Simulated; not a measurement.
**GaN (model cell, started as NiAs type): following an unstable mode**

Which phase does GaN (model cell, started as NiAs type) fall into along its unstable mode, and how much energy does it gain?

Program: an electronic-structure code. Level of theory: DFT PBEsol, scalar-relativistic, plane waves, PAW; PAW set soft_1. Results are calculated unless marked as measured.

The structure was built from a prototype and need not be the compound's stable phase.

## Step 1: The structure

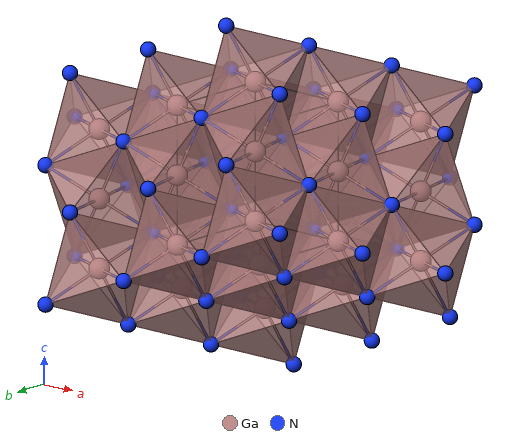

Start, viewed from a free direction; gallium pink, nitrogen blue. 2×2×1 cells are drawn. Some periodic images of atoms are drawn too.

As a file:

```cif
data_structure
_symmetry_space_group_name_H-M 'P 1'
_symmetry_Int_Tables_number 1
_cell_length_a 2.9691
_cell_length_b 2.9691
_cell_length_c 5.0411
_cell_angle_alpha 90.000
_cell_angle_beta 90.000
_cell_angle_gamma 120.000
_cell_volume 38.49
loop_
_atom_site_label
_atom_site_type_symbol
_atom_site_fract_x
_atom_site_fract_y
_atom_site_fract_z
_atom_site_occupancy
Ga1 Ga 0.00000 0.00000 0.00000 1
Ga2 Ga 0.00000 0.00000 0.50000 1
N3 N 0.33333 0.66667 0.25000 1
N4 N 0.66667 0.33333 0.75000 1
```

## Step 2: Response at finite wavevector

The cell comes from relaxations at this level that are not shown. Stability and thermal properties need the whole zone. Linear response on a 3×3×2 q mesh gives force constants as far as a supercell of that size would, and the tensors from the zone-centre run are typed in so that the long-range dipole term is interpolated apart.

Input file input.yaml:

```yaml
crystal:
  lattice:
    - [2.9690603486, 0.0, 0.0]
    - [-1.4845301743, 2.5712816873, 0.0]
    - [0.0, 0.0, 5.0411260807]
  atoms:
    - { symbol: Ga, position: [0.0, 0.0, 0.0] }
    - { symbol: Ga, position: [0.0, 0.0, 0.5] }
    - { symbol: "N", position: [0.3333333333, 0.6666666667, 0.25] }
    - { symbol: "N", position: [0.6666666667, 0.3333333333, 0.75] }
kpoints:
  mp_grid: { grid: [12, 12, 8] }
hamiltonian:
  xc: pbesol
  pseudopotentials: { kind: paw, paw: { folder: soft_1 }, xc_functional: pbe }
scf:
  occupations: { method: fixed }
output:
  eigenvalues: true
phonons:
  method: dfpt
  qmesh: [3, 3, 2]
  temperatures: { t_max: 1000, t_step: 50 }
  qpath:
    path:
      - [[0.0, 0.0, 0.0], [0.5, 0.0, 0.0], [0.33333333, 0.33333333, 0.0], [0.0, 0.0, 0.0], [0.0, 0.0, 0.5], [0.5, 0.0, 0.5], [0.33333333, 0.33333333, 0.5], [0.0, 0.0, 0.5]]
      - [[0.5, 0.0, 0.5], [0.5, 0.0, 0.0]]
      - [[0.33333333, 0.33333333, 0.5], [0.33333333, 0.33333333, 0.0]]
    npoints: 10
  non_analytic_term:
    high_frequency_dielectric_tensor: [[8.6835, 0.0, 0.0], [0.0, 8.6835, 0.0], [0.0, 0.0, 9.372]]
    born_effective_charges:
      - { species: Ga, tensor: [[3.4519, 0.0, 0.0], [0.0, 3.4519, 0.0], [0.0, 0.0, 3.7085]] }
      - { species: Ga, tensor: [[3.4519, 0.0, 0.0], [0.0, 3.4519, 0.0], [0.0, 0.0, 3.7085]] }
      - { species: "N", tensor: [[-3.4519, 0.0, 0.0], [0.0, -3.4519, 0.0], [0.0, 0.0, -3.7085]] }
      - { species: "N", tensor: [[-3.4519, 0.0, 0.0], [0.0, -3.4519, 0.0], [0.0, 0.0, -3.7085]] }
    source: "zone-centre run at this cell"
```

Started as:

```sh
$ dft run input.yaml --threads 4 --pin off --max-ram 10240MiB --backend cpu --events-out ev --progress --plain --runs-dir out
```

Numbers of over 12 decimals in the logs are rounded to 6 here.

The log of the run:

```text
Warning: phonons: the dynamical matrix that this run interpolates holds no multipole term above the dipole-dipole one, and a site of this crystal is no centre of inversion, so its interpolated transverse optical and acoustic branches and sound speeds can stay off near Gamma, and the density of states and the thermodynamics with them. What a run solves at a wave vector of phonons.qpoints, Gamma apart, where the deck admits one, is free of this, and under fd what a larger phonons.supercell samples
Engine: dft, x86_64-unknown-linux-gnu
Pseudopotentials: kind: paw
Pseudopotential: Ga, paw, valence charge 13, recommended cutoff 420 eV (normal), soft_1/Ga.paw
Pseudopotential: N, paw, valence charge 5, recommended cutoff 420 eV (normal), soft_1/N.paw
Functional definition: PBEsol
  exchange = pbesol_x
  correlation = pbesol_c
Crystal: 4 atoms, lattice volume = 38.485 Å³
Basis set: ecut = 420 eV, 737 PW (Γ), exchange–correlation on 40×40×72 points (8 copies of the dense FFT grid, shifted against one another)
Bands: 22, of which v1, the nominal top of the filled ones, is band 18 counted from 1 (17 counted from 0)
Symmetry: 24 space group operations
k-points: 95 of 1152
Non-local potential: Ga, projectors of the file, l = 0: 2, l = 1: 2, l = 2: 3, l = 3: 1
Non-local potential: N, projectors of the file, l = 0: 2, l = 1: 2, l = 2: 1
PAW form: soft (Blöchl's): semilocal exchange-correlation on the pseudo side does not see the compensation charge
PAW frozen core: Ga, regenerated for the run's functional, and the local potential with it (the file was generated under x = pbe(κ = 0.804, μ = 0.219515), c = pbe(β = 0.066725))
PAW frozen core: N, regenerated for the run's functional, and the local potential with it (the file was generated under x = pbe(κ = 0.804, μ = 0.219515), c = pbe(β = 0.066725))
PAW one-centre angular grid: Ga, 590 points (default); XC on 64 Gauss nodes
PAW one-centre angular grid: N, 110 points (default); XC on 64 Gauss nodes
Initial density: superposition of atomic densities (chi_scale 0.1, normalization cell, long waves kept (reshape's long-wave potential 0.00 eV rms))
Initial wavefunctions: pseudopotential atomic-orbital guess
Functional: x = pbesol(κ = 0.804, μ = 0.123457), c = pbesol(β = 0.046)
SCF iter   1: F=—  HF=-8244.196012 eV  |F-HF|=—  |Δ(HF+E_count)|=         —  Δρ=1.06e-1  dr2=2.83e0  ethr=3.10e-3  ⟨swp⟩=4.0  Hψ=7361  notcnv=0  defer=44
preconditioner: auto → none  [insulator: Δε(μ)=2.155 eV  Ē_g=16.953 eV  n_scr=10 (ndim 8)  ℏωp=35.9 eV  f_vac=0.000  ε∞_Penn≈5.5]
SCF iter   2: F=—  HF=-8243.572326 eV  |F-HF|=—  |Δ(HF+E_count)|=   6.24e-1  Δρ=5.52e-2  dr2=5.87e-1  ethr=3.10e-3  ⟨swp⟩=2.0  Hψ=3883  notcnv=0  defer=91
SCF iter   3: F=—  HF=-8243.452878 eV  |F-HF|=—  |Δ(HF+E_count)|=   1.19e-1  Δρ=2.01e-2  dr2=7.39e-2  ethr=1.63e-3  ⟨swp⟩=2.0  Hψ=3105  notcnv=0  defer=168
SCF iter   4: F=—  HF=-8243.443109 eV  |F-HF|=—  |Δ(HF+E_count)|=   9.77e-3  Δρ=1.31e-2  dr2=2.51e-2  ethr=2.05e-4  ⟨swp⟩=2.0  Hψ=4218  notcnv=0  defer=188
SCF iter   5: F=—  HF=-8243.435864 eV  |F-HF|=—  |Δ(HF+E_count)|=   7.24e-3  Δρ=2.87e-3  dr2=1.23e-3  ethr=6.97e-5  ⟨swp⟩=2.0  Hψ=3797  notcnv=0  defer=185
SCF iter   6: F=—  HF=-8243.435539 eV  |F-HF|=—  |Δ(HF+E_count)|=   3.25e-4  Δρ=2.70e-4  dr2=1.05e-5  ethr=3.42e-6  ⟨swp⟩=2.0  Hψ=3949  notcnv=0  defer=182
SCF iter   7: F=—  HF=-8243.435540 eV  |F-HF|=—  |Δ(HF+E_count)|=   1.52e-6  Δρ=1.95e-5  dr2=5.29e-8  ethr=2.93e-8  ⟨swp⟩=2.2  Hψ=3800  notcnv=0
SCF iter   8: F=—  HF=-8243.435540 eV  |F-HF|=—  |Δ(HF+E_count)|=   7.64e-9  Δρ=7.64e-7  dr2=9.18e-11  ethr=1.47e-10  ⟨swp⟩=2.0  Hψ=3772  notcnv=0
SCF iter   9: F=-8243.435540 eV  HF=-8243.435540 eV  |F-HF|=3.64e-12  |Δ(HF+E_count)|=  2.91e-11  Δρ=5.48e-8  dr2=4.88e-13  ethr=1.00e-12  ⟨swp⟩=5.4  Hψ=9777  notcnv=0
SCF 1 converged in 9 iterations: F = -8243.435540 eV  dr2 = 4.88e-13
  greatest PAW one-centre occupation: 0.997 electrons in one spin orbital (limit 2), on the Ga atom at site 1 (counted from 0), in its partial waves of l = 2
NSCF: frozen V_eff on 95 k-points
NSCF: frozen V_eff on 320 k-points
DFPT response loops at q = (0, 0, 0) (fractional): preconditioner auto → Resta (q_TF=auto, 2.698 Å⁻¹)  ε∞=7.0 (no band partly filled); β = 1.00, the filter's whole step (`scf.mixing.beta` (0.50) is not read by the response loops at its default; to damp them type it under 1.00, their step now; it binds the ground state too); Broyden in place of MSR1
NSCF: frozen V_eff on 640 k-points
DFPT response loops at q = (0, 0, -0.5) (fractional): mixed as the last ones told, above
NSCF: frozen V_eff on 1248 k-points
DFPT response loops at q = (0, 0.333333, 0) (fractional): mixed as the last ones told, above
NSCF: frozen V_eff on 1248 k-points
DFPT response loops at q = (0, 0.333333, -0.5) (fractional): mixed as the last ones told, above
NSCF: frozen V_eff on 1176 k-points
DFPT response loops at q = (0.333333, 0.333333, 0) (fractional): mixed as the last ones told, above
NSCF: frozen V_eff on 1176 k-points
DFPT response loops at q = (0.333333, 0.333333, -0.5) (fractional): mixed as the last ones told, above
SCF converged after 9 iterations
Free energy (F): -8243.435540 eV
Harris-Foulkes:  -8243.435540 eV  (|F-HF|=3.64e-12)
Internal energy: -8243.435540 eV  (E = F + TS)
E sigma→0 (E₀):  -8243.435540 eV
Fermi energy:    12.797996 eV
--- Per-component energies (eV) ---
  E_band       = 75.435226
  E_kinetic    = 481.631884
  E_local      = -2348.977359  (includes V_loc(G=0)·N_el)
  E_nonlocal   = -104.231135
  E_hartree    = 1594.596101
  E_xc         = -242.579161
  E_vxc        = -261.556755  (∫ρ·V_xc dr)
  E_paw        = -4165.264696  (= ΣΔE_a)
  E_vpaw       = -880.624594  (= ΣTr[D̂ρ^β])
  E_aug_tail   = 0.001019  (compensation charges beyond the density's cutoff)
  E_ewald      = -3460.394348
  E_core_change = 1.782156  (= ΣΔE_core)
  E_smearing   = -0.000000  (= −TS)
  E_closure    = 0.000000  (closes the sum)
  Σ components = -8243.435540   (vs F -8243.435540, Δ=0.00e0)
--- Band table (eV; the first three rows and the last of 95) ---
  k-point 0: bands = [... 14 lower, 12.2336, 12.2336, 12.6852, 12.6852, 14.4091, 17.3067, 21.9797, 23.1224]
  k-point 1: bands = [... 14 lower, 12.2555, 12.2555, 12.6725, 12.6725, 14.8784, 17.3395, 21.9030, 23.1398]
  k-point 2: bands = [... 14 lower, 12.3154, 12.3154, 12.6344, 12.6344, 15.7306, 17.3995, 21.7447, 23.2141]
  k-point 94: bands = [... 14 lower, 7.0539, 7.0539, 12.0211, 12.0211, 18.0832, 18.0832, 18.3613, 18.3613]
--- Phonons (Γ-DFPT): 4 representative perturbations + reference (Σ response iterations 13) ---
  ASR residual: 2.972e-5 → 0.000e0 eV/Å²; symmetrization residual: 4.045e-7 eV/Å²
  ASR residual per site (eV/Å²): 2.97e-5 2.97e-5 7.97e-6 7.97e-6
  Γ frequencies (cm⁻¹): -19.72 -19.72 0.00 0.00 0.00 203.12 308.92 308.92 404.57 404.57 418.06 597.61
--- Phonons (arbitrary-q DFPT): 6 irreducible q on the 3×3×2 mesh ---
  q = [0.0000, 0.0000, 0.0000] (star 1, of the zone-centre solve; hermiticity 3.47e-8, symmetrization 1.76e-12): -19.72 -19.72 -0.00 -0.00 0.00 203.12 308.92 308.92 404.57 404.57 418.06 597.61
  q = [0.0000, 0.0000, -0.5000] (star 1, 4 solved perturbations in 761 linear systems a pass and spin channel, the states on 320 of 1152 k-point pairs; hermiticity 1.45e-8, symmetrization 2.64e-12): 10.73 10.73 10.73 10.73 284.58 284.58 358.97 358.97 358.97 358.97 608.36 608.36
  q = [0.0000, 0.3333, 0.0000] (star 6, 6 solved perturbations in 3042 linear systems a pass and spin channel, the states on 624 of 1152 k-point pairs; hermiticity 6.18e-8, symmetrization 2.98e-9): 48.70 103.18 123.15 174.54 214.01 266.18 333.12 335.95 463.25 518.26 554.53 619.57
  q = [0.0000, 0.3333, -0.5000] (star 6, 6 solved perturbations in 3042 linear systems a pass and spin channel, the states on 624 of 1152 k-point pairs; hermiticity 3.42e-8, symmetrization 1.49e-8): 115.26 115.26 210.72 210.72 250.36 250.36 372.18 372.18 415.34 415.34 596.48 596.48
  q = [0.3333, 0.3333, 0.0000] (star 2, 4 solved perturbations in 1345 linear systems a pass and spin channel, the states on 588 of 1152 k-point pairs; hermiticity 4.59e-5, symmetrization 1.21e-5): 57.67 174.61 174.61 240.95 240.95 301.23 371.49 371.49 455.05 567.41 571.74 571.74
  q = [0.3333, 0.3333, -0.5000] (star 2, 4 solved perturbations in 1345 linear systems a pass and spin channel, the states on 588 of 1152 k-point pairs; hermiticity 2.93e-5, symmetrization 4.44e-6): 186.73 186.73 220.32 220.32 235.27 235.27 248.61 248.61 529.70 529.70 584.09 584.09
  sum rule: each row above includes the acoustic sum rule's correction from the zone centre's row sums; it moved no ω² by more than (0.39 cm⁻¹)²
  mesh force constants: q→R imaginary residual 1.09e-16; ASR residual 2.972e-5 → 0.000e0 eV/Å²; symmetrization residual 1.421e-14 eV/Å²
  interpolated dispersion: 94 rows × 12 modes
  density of states and harmonic sums: on the 24×24×12 q-mesh, interpolated from the force constants of a 3×3×2 supercell (with the dipole–dipole term of supplied tensors)
  largest difference from the sums on the solved wave vectors: F 7.01e-3 eV, S 2.95e-5 and C_V 2.20e-5 eV/K
  zero-point energy: 0.238020 eV/cell   skipped modes (ω ≤ 0): 26, of them read as no rigid motion or as one in doubt: 23 (1.910e-2 modes/cell left out, lowest -19.72 cm⁻¹)   left out of the sums: 1.63e-3 of the cell's modes: C_V's classical limit lies that fraction below 3 k_B per atom; for a crystal, a wire or a layer, F and S can be off by more, and a phonons.interpolated_qmesh denser along its periods is the remedy for the sampling
```

Run time: 3 min. Hardware: 4 threads of AMD EPYC 7R13 (Zen 3), shared host; peak memory 1.8 GiB.

In the SCF lines HF is the Harris–Foulkes energy and dr2 the Hartree energy of the density residual, in eV; the loop may stop once dr2 is under the threshold and the program's other checks hold. Hψ counts applications of the Hamiltonian.

This step gave:

| Property | Result |
| --- | --- |
| gap on the k-mesh | 1.211 eV |
| volume per atom | 9.621 Å³ |
| sum-rule residual before enforcement | 2.97e-5 eV/Å² |
| lowest frequency on the path | -19.72 cm⁻¹ |
| point group | 6/mmm |
| highest frequency on the path or at a solved wavevector | 629.5 cm⁻¹ |
| highest optical mode at the zone centre (no LO-TO term) | 597.6 cm⁻¹ |
| lowest optical zone-centre mode | -19.72 cm⁻¹ |
| lowest mode on the q mesh (acoustic modes at Γ apart) | -19.72 cm⁻¹ |

Frequencies (cm⁻¹) solved at each irreducible wavevector; negative means imaginary. Frequencies by wavevector, by row:

```tsv
q in reciprocal lattice units	star	mode 1	mode 2	mode 3	mode 4	mode 10	mode 11	mode 12
0 0 0	1	-19.7	-19.7	0	0	404.6	418.1	597.6
0 0 -0.5	1	10.7	10.7	10.7	10.7	359	608.4	608.4
0 0.3333 0	6	48.7	103.2	123.2	174.5	518.3	554.5	619.6
0 0.3333 -0.5	6	115.3	115.3	210.7	210.7	415.3	596.5	596.5
0.3333 0.3333 0	2	57.7	174.6	174.6	240.9	567.4	571.7	571.7
0.3333 0.3333 -0.5	2	186.7	186.7	220.3	220.3	529.7	584.1	584.1
```

Interpolated from a 3×3×2 q mesh, rough between the solved points, with the LO-TO term (at Γ the limit along the path; where Γ stands inside the path, tables give the limit on arrival). The phonon branches at the labelled points (cm⁻¹):

```tsv
point	branch 1	branch 2	branch 3	branch 4	branch 9	branch 10	branch 11	branch 12
Γ	-20	-20	0	0	405	418	598	630
M	55	121	128	202	451	491	601	615
K	58	175	175	241	455	567	572	572
Γ	-20	-20	0	0	405	418	598	630
A	11	11	11	11	359	359	608	608
L	134	134	216	216	438	438	611	611
H	187	187	220	220	530	530	584	584
A	11	11	11	11	359	359	608	608
jump to L	134	134	216	216	438	438	611	611
M	55	121	128	202	451	491	601	615
jump to H	187	187	220	220	530	530	584	584
K	58	175	175	241	455	567	572	572
```

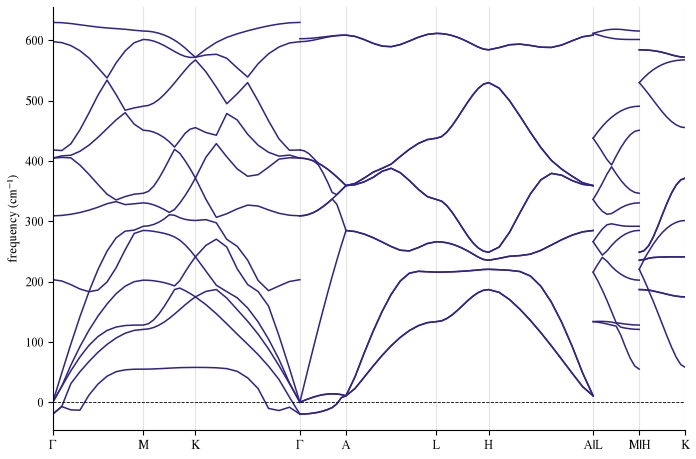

Phonon branches along the path.

Symmetry leaves 6 wavevectors to solve. The lowest mode among them, the acoustic zeros apart, lies at Γ and is imaginary, 19.7i cm⁻¹, so the energy falls along it.

## Step 3: The mode frozen in, largest atomic shift 0 Å

The mode followed lies at Γ with frequency 19.7i cm⁻¹ and is 2-fold degenerate, the softest among the wavevectors solved. At small amplitude the distorted cell has space group no. 20 by a symmetry search on the positions. The undistorted cell that holds it gives the zero of energy on the same k mesh.

input.yaml, the sections that differ from step 2:

```yaml
scf:
  occupations: { method: gaussian, width: 0.02 }
output:
  forces: true
  stress: true
  eigenvalues: true
# crystal, kpoints, hamiltonian: as in step 2
# phonons: removed
```

The log of the run:

```text
[...]
Crystal: 4 atoms, lattice volume = 38.485 Å³
Basis set: ecut = 420 eV, 737 PW (Γ), exchange–correlation on 40×40×72 points (8 copies of the dense FFT grid, shifted against one another)
Bands: 22, of which v1, the nominal top of the filled ones, is band 18 counted from 1 (17 counted from 0)
Symmetry: 24 space group operations
[...]
k-points: 95 of 1152
[...]
--- Band table (eV; the first three rows and the last of 95) ---
  k-point 0: bands = [... 14 lower, 12.2336, 12.2336, 12.6852, 12.6852, 14.4091, 17.3067, 21.9797, 23.1224]
  k-point 1: bands = [... 14 lower, 12.2555, 12.2555, 12.6725, 12.6725, 14.8784, 17.3395, 21.9030, 23.1398]
  k-point 2: bands = [... 14 lower, 12.3154, 12.3154, 12.6344, 12.6344, 15.7306, 17.3995, 21.7447, 23.2141]
  k-point 94: bands = [... 14 lower, 7.0539, 7.0539, 12.0210, 12.0210, 18.0832, 18.0832, 18.3613, 18.3613]
[key lines of the parts left out:]
SCF converged after 7 iterations
Free energy (F): -8243.435540 eV
Fermi energy:    13.403568 eV
P = ⅓ Tr σ = 0.0072 GPa (0.072 kbar)
```

Run time: 1 s. Hardware: 4 threads; peak memory 0.41 GiB.

This step gave:

- pressure: 0.007247 GPa
- energy from the undistorted cell: 0 meV/atom

At this level the gap is 1.21 eV on the k-mesh of the self-consistent run, which can miss the band edges.

## Step 4: The mode frozen in, largest atomic shift 0.08 Å

The atoms are moved along the unstable eigenvector, the largest shift by 0.08 Å, with the cell fixed.

Edit input.yaml of step 3 so:

```diff
@@ -6,4 +6,4 @@
   atoms:
-    - { symbol: Ga, position: [0.0, 0.0, 0.0] }
-    - { symbol: Ga, position: [0.0, 0.0, 0.5] }
+    - { symbol: Ga, position: [0.0269445517, 0.0, 0.0] }
+    - { symbol: Ga, position: [-0.0269445517, 0.0, 0.5] }
     - { symbol: "N", position: [0.3333333333, 0.6666666667, 0.25] }
```

The log of the run:

```text
[...]
Crystal: 4 atoms, lattice volume = 38.485 Å³
Basis set: ecut = 420 eV, 737 PW (Γ), exchange–correlation on 40×40×72 points (8 copies of the dense FFT grid, shifted against one another)
Bands: 22, of which v1, the nominal top of the filled ones, is band 18 counted from 1 (17 counted from 0)
Symmetry: 4 space group operations
[...]
k-points: 215 of 1152 (time reversal used)
[...]
--- Band table (eV; the first three rows and the last of 215) ---
  k-point 0: bands = [... 14 lower, 12.2391, 12.2533, 12.6659, 12.6675, 14.3995, 17.3357, 21.9137, 23.1355]
  k-point 1: bands = [... 14 lower, 12.2599, 12.2729, 12.6533, 12.6541, 14.8672, 17.3658, 21.8449, 23.1531]
  k-point 2: bands = [... 14 lower, 12.3168, 12.3265, 12.6171, 12.6183, 15.7167, 17.4171, 21.7062, 23.2279]
  k-point 214: bands = [... 14 lower, 8.2321, 8.2321, 11.5637, 11.5637, 17.4363, 17.4363, 19.9629, 19.9629]
[key lines of the parts left out:]
SCF converged after 7 iterations
Free energy (F): -8243.435735 eV
Fermi energy:    13.403704 eV
P = ⅓ Tr σ = 0.4953 GPa (4.953 kbar)
```

Elapsed: 3 s, on 4 threads; peak memory 0.52 GiB.

Numbers from this step:

| Property | Result |
| --- | --- |
| pressure | 0.4953 GPa |
| gap on the k-mesh | 1.224 eV |
| energy from the undistorted cell | -0.049 meV/atom |

The energy, extrapolated to zero smearing, is -0.05 meV/atom against the undistorted cell.

The run ends at a pressure of 0.50 GPa, with forces up to 0.060 eV/Å.

## Step 5: Energy along the mode, all amplitudes (two of the runs are shown above)

An imaginary frequency means negative curvature, so the energy should fall and then rise again as anharmonic terms take over.

Numbers from this step:

```
depth at the lowest point sampled  : 0.049 meV/atom
largest atomic shift at that point : 0.08 Å
```

The energy from the parent by largest atomic shift:

```tsv
largest atomic shift (Å)	energy from the parent (meV/atom)
0.0000	0
0.0400	-0.033
0.0800	-0.049
0.1400	0.537
0.2200	4.88
```

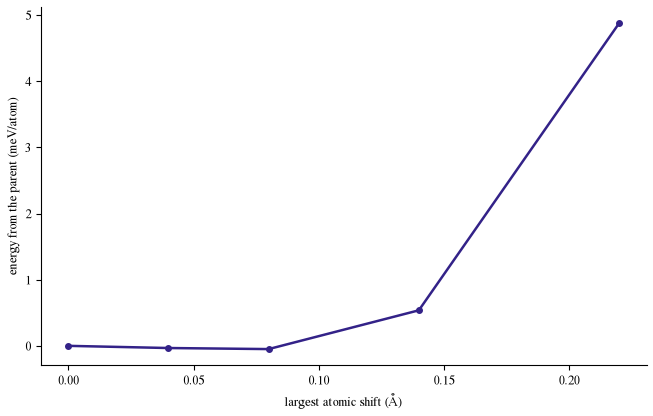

Energy from the parent against largest atomic shift.

Displacement at unit largest shift by atom:

```tsv
atom	x (Å)	y (Å)	z (Å)	size
Ga1	1.00	0.00	0.00	1.00
Ga2	-1.00	0.00	0.00	1.00
N3	0.00	0.00	0.00	0.00
N4	0.00	0.00	0.00	0.00
```

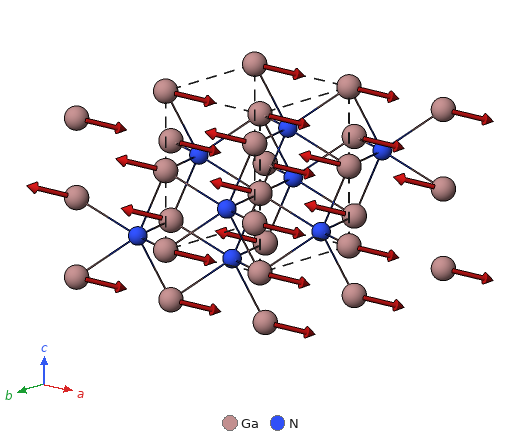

Displacement at unit largest shift as arrows, the longest 1 Å. Bonds to atoms that aren't drawn are left out. 2×2×1 cells are drawn. Some periodic images of atoms are drawn too.

The lowest of the steps tried is at 0.08 Å, 0.049 meV/atom below the parent; the bottom of the well need not coincide with a step.

[end of part 1 of 3]

[Logs are printed without paths, hosts, clocks, repeated set-up lines and the standing remarks that a program may print on its own settings, such as how far it seeks lower states.]

[Hosts, paths, dates, database ids (printed as entryN), source tags and the programs' standing remarks are cut or masked in the printed files.]
